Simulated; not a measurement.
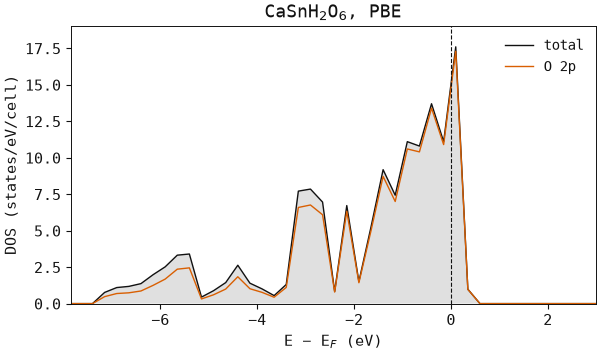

Density of states. Energies are counted from the Fermi level. The partial curves are projected on Löwdin-orthogonalised atomic shells.

Calculation on CaSnH₂O₆, space group R-3, 10 atoms in the cell, a structure borrowed from another compound.

Computed with an electronic-structure code: DFT with PBE, PAW plane waves, no spin polarisation, 7×7×5 k mesh, 420 eV cutoff.

**What is the density of states at the Fermi level?**

It is a metal. The density of states at the Fermi level isn't well fixed here: it changes fast, and within 0.3 eV it runs from 4.3 to 18 per eV and cell.

**Where is the tallest peak in the window, and which states make it?**

The tallest peak in the window is at 0.1 eV; by projected weight it is O 2p almost alone.

The structure was built from a prototype or by substitution, so it need not be a known phase. The atoms aren't at rest in this cell (largest force 0.6 eV/Å), so the relaxed material can differ. The run has no spin polarisation, and a density of states this high at the Fermi level may favour a magnetic state.

Run time: the run behind this (10 atoms in its input) took 1.7 min of wall time on one thread (processor not recorded). The program was a development build.
